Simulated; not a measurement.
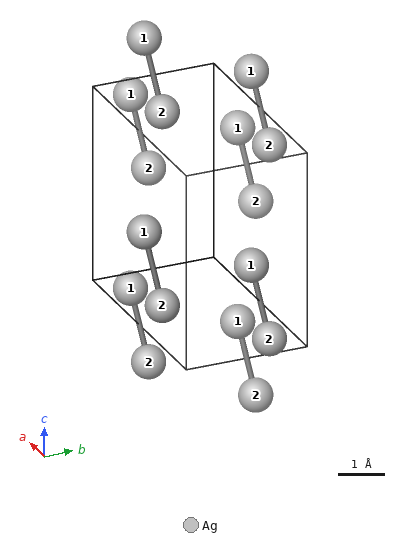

Fig. 1: The input geometry (ball-and-stick view of the cell 2 times as large as that of the calculation, set on its symmetry axes, seen at an oblique angle; atoms are numbered from 1 in the order of the input).

## Ag: single-point calculation

System: Ag (C2/m, 2 atoms in the cell).
Method: DFT, r2SCAN, all-electron PAW with datasets made for the crystal, scalar-relativistic.

The structure was built on a prototype by a generator; it need not be a known phase. It belongs to a series of runs on one base structure; here: shortest bond scaled by 0.58, crystal datasets.

Input file
```yaml
crystal:
  lattice:
    - [2.9401015088, 0.0, 0.0]
    - [-1.4700507544, 2.5462025963, 0.0]
    - [0.0, 0.0, 4.7629644442]
  atoms:
    - { symbol: Ag, position: [0.1933333333, 0.5966666667, 0.145] }
    - { symbol: Ag, position: [0.8066666667, 0.4033333333, 0.855] }
kpoints:
  mp_grid: { grid: [12, 12, 6] }
scf:
  occupations: { method: fermi_dirac, width: 0.05 }
hamiltonian:
  xc: r2scan
  pseudopotentials: { kind: all_electron, datasets: crystal }
output:
  forces: true
  stress: true
  eigenvalues: true
  efg: { contact_densities: true }
```

Run on 1 thread of Intel Xeon (Sapphire Rapids), 16 GiB of memory available, shared host.

Launch command:
```bash
dft run input.yaml --threads 1 --pin off --max-ram 2048MiB --backend cpu --events-out ev --progress --plain --runs-dir out
```

Log
```
hamiltonian.pseudopotentials.datasets: crystal makes datasets for this crystal and solves the spheres of its atoms anew in each pass: cutoff 780.0 eV, the density's 5460.0 eV; recipe 21a7f60d0716.33.16, for an error of 0.50 meV an atom under PBE, 1.0 meV for the cell; an energy difference from a run of another recipe may be off by several times the error for the cell, under r2SCAN by more, where some 0.1 meV an atom stays at smaller errors; Ag in spheres of 0.847 Å, 19 of its electrons in bands
Ag: output.efg is read without spin–orbit coupling, which moves field gradients at and beside such atoms by some per cent and up to a factor of two; PAW files take it under magnetization.noncollinear and magnetization.spin_orbit
Engine: dft, x86_64-unknown-linux-gnu
Pseudopotentials: kind: all_electron
Pseudopotential: Ag, paw, valence charge 19, recommended cutoff 780 eV (normal), crystal/all_electron/r2scan/scalar/gaussian/Ag, Koelling and Harmon's equation, gaussian nucleus
Functional definition: r2SCAN
  parameter k0 = 0.174
  parameter k1 = 0.065
  parameter a1 = 4.9479
  exchange = r2scan_x(k0 = k0, k1 = k1, a1 = a1)
  correlation = r2scan_c
Error: memory limit exceeded: the `scf loop` phase needs 2.73 GiB against the run's memory maximum of 2.00 GiB; largest carriers: site augmentations 1.97 GiB, unmodelled-tail allowance 0.28 GiB, ion tables 0.18 GiB, wavefunctions 0.15 GiB, density mixer 0.05 GiB; this run sums exchange and correlation above basis.xc_grid: 1 (its plan line states the level, which a resume's fixed deck keeps): xc box scratch, where this phase holds it, is freed by typing basis.xc_grid: 1 where that is served, the dense box, on which forces and the stress change with where the atoms sit on the grid; above 1 it holds sets of fields, each of the dense FFT grid's size, one where xc_sum_sets_ram_shed is told, and more where that grid is small for the threads, which a lower --threads can ease, or where more sets divide its points along the first axis more evenly among the threads; basis.xc_grid: 2 can take less where it holds more than four sets; beside a kernel that the sum folds it holds no such fields, which stand under nonlocal-correlation fold; on files that bring a core charge a lower level frees more under converged xc re-evaluation or converged xc re-evaluation excess, where this phase holds it, and far more under ion tables or, behind the SCF, source scf tables, which hold that charge on the exchange–correlation grid, the cube of the level in points for each point of the dense grid (where the key is left out runs that use forces, runs that use the stress, dielectric runs by a finite field, finite-displacement phonons, runs of phonons.displacement_patterns under a GGA or a meta-GGA, phonons by method: dfpt, dielectric runs by the response, runs on support functions, runs on PAW files under a meta-GGA or a hybrid on one, runs at kind: all_electron or under a hybrid on a GGA, runs under a text's formulas of a gradient, and runs on PAW files that evaluate rPW86 or Becke's exchange or LYP's correlation can take a finer level, which can go by the root key accuracy; a number is taken as typed; a frozen pass over a finer state takes that state's level too); a lower level also moves a phonon response's frequencies, a U that a linear-response series measures and a field's Born charges, by the response (dielectric, § Limitations, in the input reference) or by a finite field; with basis.ecutrho_ratio left out a phonons.method: dfpt run under a GGA can take a denser grid at level 1, and more memory; under checkpoint.post_process_only, output.atomic_orbital_hamiltonian's pass stands at its saved state's level: that level is lowered only in the run that saves the state, and a lower --threads takes less chiefly on a dense grid that is small for the threads; a later phase of this entry needs more than this one; wavefunction blocks cannot be spilled: a run that solves its atoms' spheres anew in each pass reads every wavefunction block at once
with nothing else changed it takes a maximum of at least 2.73 GiB, with nothing to spare, and 3.00 GiB leaves up to a tenth: --max-ram 3.00GiB where that set the maximum, else more of the term that did, and with no share typed, where 3.00 GiB is over 0.88 of the host's memory or its container's limit, a share of 0.88 or more that holds the maximum too (--max-ram-frac F), where one does; The budget is ten elevenths of this run's memory maximum, which was set by `override`, `--max-ram`. Only more of that lifts it, as far as the next of its terms, where there is one: `probe`, the memory found free on the host or within its container's limit (plus what this process already holds); `hard-limit-fraction`, `--max-ram-frac`'s share of the host's memory or its container's limit, at most the whole. Or run on fewer --threads (every phase holds memory for each worker), or reduce the deck (k-points, bands, cutoff, basis.xc_grid; a resume cannot: its deck is fixed); --dry-run prints the memory plan (there is none under scf.eigensolver.kind: dense, nor of a phonons: deck that is refused for the q-mesh of its integrals; under relax.cell it leaves out what runs after the relaxation; the manual's page Python interface lists what else it leaves out, under The engine at run.memory_plan())
```

Outcome

| quantity | value |
| --- | --- |
| outcome | refused by the program |
| space group (tolerance 0.01 Å) | C2/m (12) |

What went wrong

The program refused the input: “memory limit exceeded: the `scf loop` phase needs 2.73 GiB against the run's memory maximum of 2.00 GiB; largest carriers: site augmentations 1.97 GiB, unmodelled-tail allowance 0.28 GiB, ion tables 0.18 GiB, wavefunctions 0.15 GiB, density mixer 0.05 GiB …”

The run behind this (2 atoms in its input) lasted 0.53 s of wall time on one thread of Intel Xeon Platinum 8488C (Sapphire Rapids). The machine was shared, so the time is rough. The program was a development build.
